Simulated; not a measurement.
**K-Sr mixtures: scan of ordered alloys across composition in Python**

Aim: a scan of ordered alloys across composition, for K-Sr mixtures, run from a script.

Computed with an electronic-structure code through its Python package. Level of theory: DFT PBEsol, plane waves, PAW.

## 1. The structure

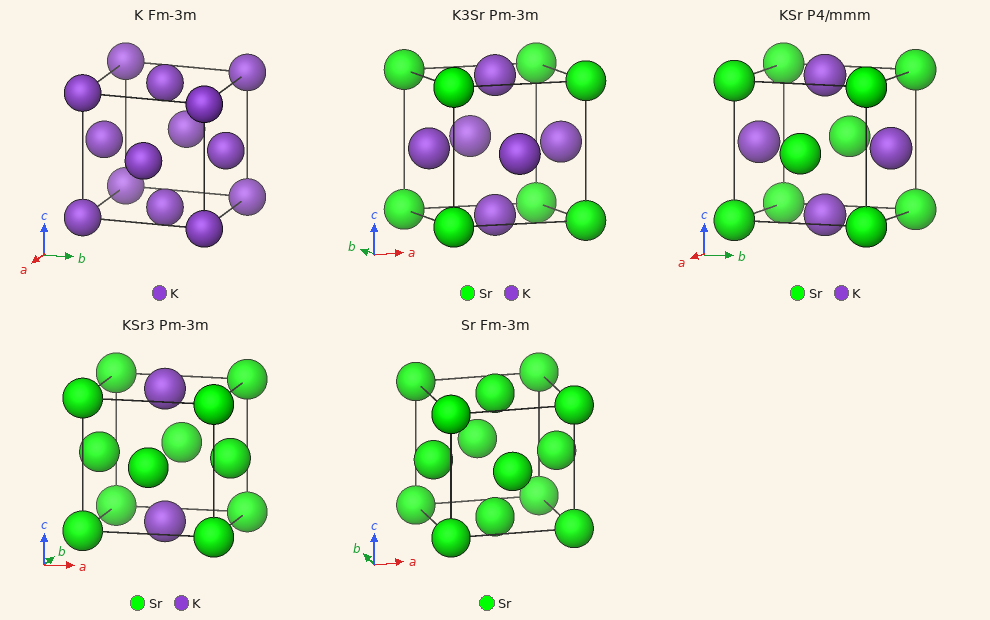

The starting structures, one conventional cell each, each at its own scale.

The script holds or builds the structure itself.

## 2. The code

Contents of alloy_k.py:

```python
"""Ordered K-Sr cells across composition, after relaxing atoms and volume at fixed cell shape."""

from collections import Counter
import warnings

import dft as az
import numpy as np
import pandas as pd


def fcc(first, a):
    return (
        az.Lattice.fcc(a)
        .space_group(225)
        .atom(first, [0, 0, 0])
        .primitive()
    )

A_FIRST, A_LAST = 6.58, 6.08


def ground_state(name, crystal):
    calc = (
        crystal.calculation()
        .functional("pbesol")
        .basis(47 * az.Ry, density_ratio=4)
        .accuracy("medium")
        .eigensolver("davidson", mixed_precision=False)
        .kpoints(spacing=0.26)
        .occupations("gaussian", width=0.05)
        .band_table()
    )
    calc = calc.relax(force_tolerance=0.02, max_steps=60, fix_cell=["shape"])
    return calc.run()


def volume_per_atom(outcome):
    return abs(np.linalg.det(outcome.lattice.cell_ang)) / len(outcome.lattice.sites)


def counts(outcome):
    return Counter(site.symbol for site in outcome.lattice.sites)


def main() -> None:
    warnings.simplefilter("ignore", az.DeckWarning)

    # ordered cells: the first k mixed sites take the second element
    phases = {}
    for k in range(4 + 1):
        a = A_FIRST + (A_LAST - A_FIRST) * k / 4
        cell = fcc("K", a).conventional().resolved()
        sites = [site.position for site in cell.sites if site.symbol == "K"]
        for position in sites[:k]:
            cell = cell.substitution("Sr", at=position, replaces="K")
        phases[f"K{4 - k}Sr{k}"] = cell.resolved()

    done = {}
    for name, crystal in phases.items():
        done[name] = ground_state(name, crystal)
        print(f"{name}: {done[name].report['energy_sigma0_ev']:.4f} eV, {len(done[name].lattice.sites)} atoms")

    # mixing quantities against the straight line between the end members, both on this lattice
    x = {name: counts(o)["Sr"] / (counts(o)["K"] + counts(o)["Sr"]) for name, o in done.items()}
    first, last = min(x, key=x.get), max(x, key=x.get)
    energy = {name: o.report["energy_sigma0_ev"] / len(o.lattice.sites) for name, o in done.items()}
    volume = {name: volume_per_atom(o) for name, o in done.items()}
    rows = []
    for name in sorted(done, key=x.get):
        line = lambda table: (1 - x[name]) * table[first] + x[name] * table[last]
        rows.append((name, x[name], 1000 * (energy[name] - line(energy)), volume[name], 100 * (volume[name] / line(volume) - 1)))
    print(pd.DataFrame(rows, columns=["cell", "x(Sr)", "E_mix (meV/atom)", "V (A^3/atom)", "excess V (%)"]).round(4).to_string(index=False))


if __name__ == "__main__":
    main()
```

## 3. The input behind the calls

The package turns the script's settings into the engine's input (first run):

```yaml
crystal:
  lattice:
    - [6.58, 0.0, 0.0]
    - [4.0290879691947923e-16, 6.58, 0.0]
    - [4.0290879691947923e-16, 4.0290879691947923e-16, 6.58]
  atoms:
    - { symbol: K, position: [0.0, 0.0, 0.0] }
    - { symbol: K, position: [0.0, 0.5, 0.5] }
    - { symbol: K, position: [0.5, 0.0, 0.5] }
    - { symbol: K, position: [0.5, 0.5, 0.0] }
accuracy: medium
basis:
  ecutwfc: 639.467576780718
  ecutrho_ratio: 4
kpoints:
  mp_grid:
    kspacing: 0.26
hamiltonian:
  xc: pbesol
scf:
  occupations:
    method: gaussian
    width: 0.05
  eigensolver:
    kind: davidson
    mixed_precision: false
relax:
  f_tol: 0.02
  max_steps: 60
  cell:
    fix: [shape]
output:
  eigenvalues: true
```

## 4. Launch

The run is started by

```bash
$ python alloy_k.py
```

What it wrote:

```text
K4Sr0: -6064.0733 eV, 4 atoms
K3Sr1: -8039.8283 eV, 4 atoms
K2Sr2: -10015.8756 eV, 4 atoms
K1Sr3: -11992.2294 eV, 4 atoms
K0Sr4: -13968.8839 eV, 4 atoms
 cell  x(Sr)  E_mix (meV/atom)  V (A^3/atom)  excess V (%)
K4Sr0   0.00            0.0000       71.2226        0.0000
K3Sr1   0.25          111.9093       65.5639       -1.1901
K2Sr2   0.50          150.7467       59.7595       -2.8056
K1Sr3   0.75          112.9738       55.7305       -1.5633
K0Sr4   1.00            0.0000       51.7465        0.0000
```

Run time: 2.4 min. Hardware: 1 thread of Arm Neoverse V2, shared host; peak memory 0.72 GiB.

## 5. Run by run

From the records of these 5 runs:

```
run          system  space group at the end  energy (eV/atom)  from the elements (meV/atom)  final volume (Å³/atom)  pressure (GPa)  SCF cycles in all  CPU time (s)
  1     K (4 atoms)                   Fm-3m        -1516.0183                           0.0                   71.22            0.00                 12            14
  2  K3Sr (4 atoms)                   Pm-3m        -2009.9571                         111.9                   65.56            0.00                 20            26
  3   KSr (4 atoms)                  P4/mmm        -2503.9689                         150.7                   59.76            0.03                 23            46
  4  KSr3 (4 atoms)                   Pm-3m        -2998.0573                         113.0                   55.73            0.00                 25            30
  5    Sr (4 atoms)                   Fm-3m        -3492.2210                           0.0                   51.75            0.04                 20            25
```

Energies are extrapolated to zero smearing width, as in the script. Totals carry meaning only in balanced differences at one level of theory.

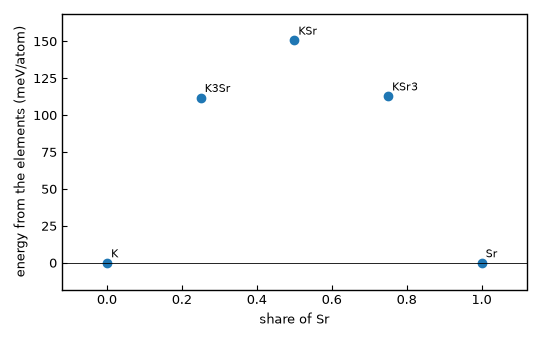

Energy from the elements against composition.

## 6. How the relaxation of run 1 went

Step by step:

| step | energy from step 1 (eV/cell) | largest force component (eV/Å) | pressure (GPa) | volume (Å³) |
| --- | --- | --- | --- | --- |
| 1 | 0.0000 | 0.0000 | 0.00 | 284.89 |
| 2 | 0.0000 | 0.0000 | 0.00 | 284.89 |

Step 1 is the start. Step 2 repeats the geometry before it on a plane-wave basis chosen anew for that cell, so its energy need not be comparable with the rows above.

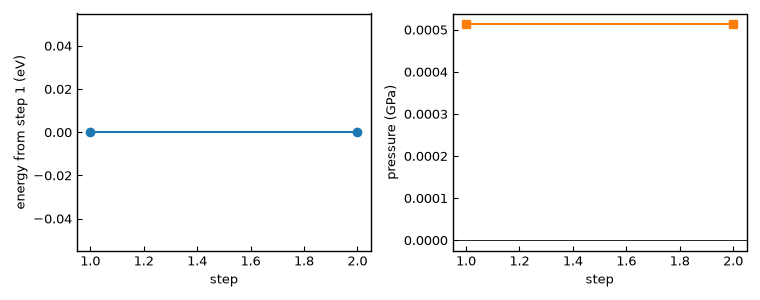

Energy and pressure along the relaxation.

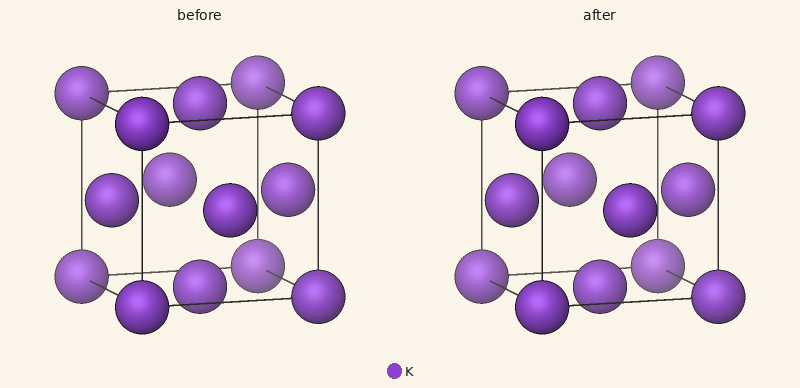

The structure before (left) and after (right) the relaxation, drawn at the same scale. The change is too small to see at this scale.

|  | before | after | change |
| --- | --- | --- | --- |
| a (Å) | 6.580 | 6.580 | 0.0 % |
| b (Å) | 6.580 | 6.580 | 0.0 % |
| c (Å) | 6.580 | 6.580 | 0.0 % |
| volume (Å³/atom) | 71.22 | 71.22 | 0.0 % |
| shortest distance (Å) | 4.653 | 4.653 | 0.0 % |
| space group (0.01 Å) | Fm-3m | Fm-3m | same |

Forces and stress were held to the start's 192 operations: a distortion of lower symmetry was not tested.

## 7. How the relaxation of run 4 went

Step by step:

| step | energy from step 1 (eV/cell) | largest force component (eV/Å) | pressure (GPa) | volume (Å³) |
| --- | --- | --- | --- | --- |
| 1 | 0.0000 | 0.0000 | -0.61 | 238.91 |
| 2 | -0.0159 | 0.0000 | -0.45 | 234.09 |
| 3 | -0.0320 | 0.0000 | 0.06 | 221.56 |
| 4 | -0.0323 | 0.0000 | 0.00 | 222.92 |
| 5 | -0.0323 | 0.0000 | 0.00 | 222.92 |

Step 1 is the start. Step 5 repeats the geometry before it on a plane-wave basis chosen anew for that cell, so its energy need not be comparable with the rows above.

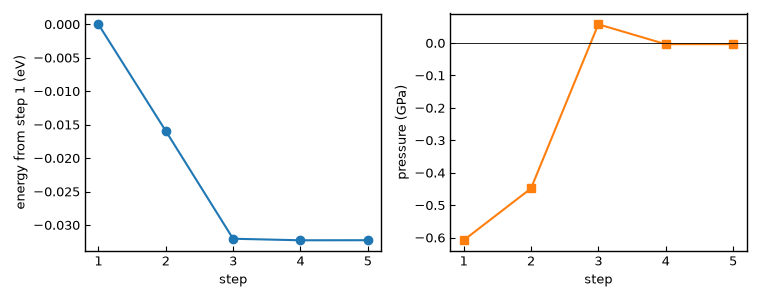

Energy and pressure along the relaxation.

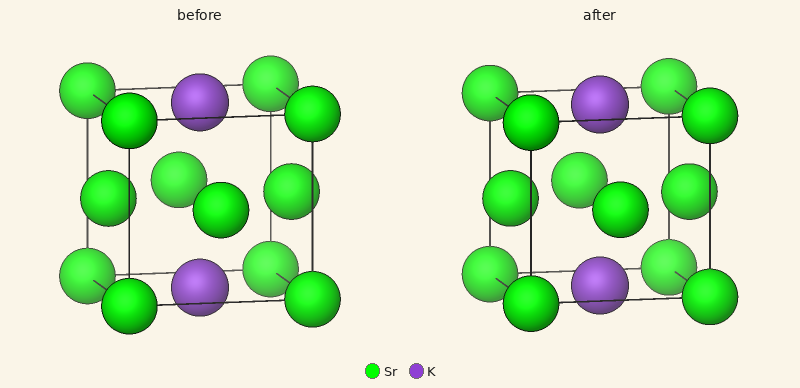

Before and after, at one scale.

|  | before | after | change |
| --- | --- | --- | --- |
| a (Å) | 6.205 | 6.063 | -2.3 % |
| b (Å) | 6.205 | 6.063 | -2.3 % |
| c (Å) | 6.205 | 6.063 | -2.3 % |
| volume (Å³/atom) | 59.73 | 55.73 | -6.7 % |
| shortest distance (Å) | 4.388 | 4.287 | -2.3 % |
| space group (0.01 Å) | Pm-3m | Pm-3m | same |

Forces and stress were held to the start's 48 operations: a distortion of lower symmetry was not tested.

## 8. Results

| quantity | value |
| --- | --- |
| runs compared | 5 |
| energy of K3Sr (run 2) from the elements | 112 meV/atom |
| energy of KSr (run 3) from the elements | 151 meV/atom |
| energy of KSr3 (run 4) from the elements | 113 meV/atom |

In words: Mixing energies: +112 meV an atom at x(Sr) = 0.25 (volume -1.2 % off the straight line), +151 meV an atom at x(Sr) = 0.50 (volume -2.8 % off the straight line) and +113 meV an atom at x(Sr) = 0.75 (volume -1.6 % off the straight line). All are positive, so the end members on this lattice are favoured over these cells. Run 1: After 0 moves the largest shift is 0.000 Å. The start was already close to the minimum. In run 4, over 3 moves the cell shrank by 6.7 % in volume, and the space group stayed Pm-3m. Notes:
- Atoms and volume are relaxed with the cell's shape held, which in cells of lower than cubic symmetry can hide stresses and shift volumes.
- These are small ordered cells, with both end members on the same lattice, which need not be their own; they aren't random solutions. Differences under about 40 meV an atom lie within the error of mesh and functional.
- The cells are prototypes set up for this calculation and needn't exist.
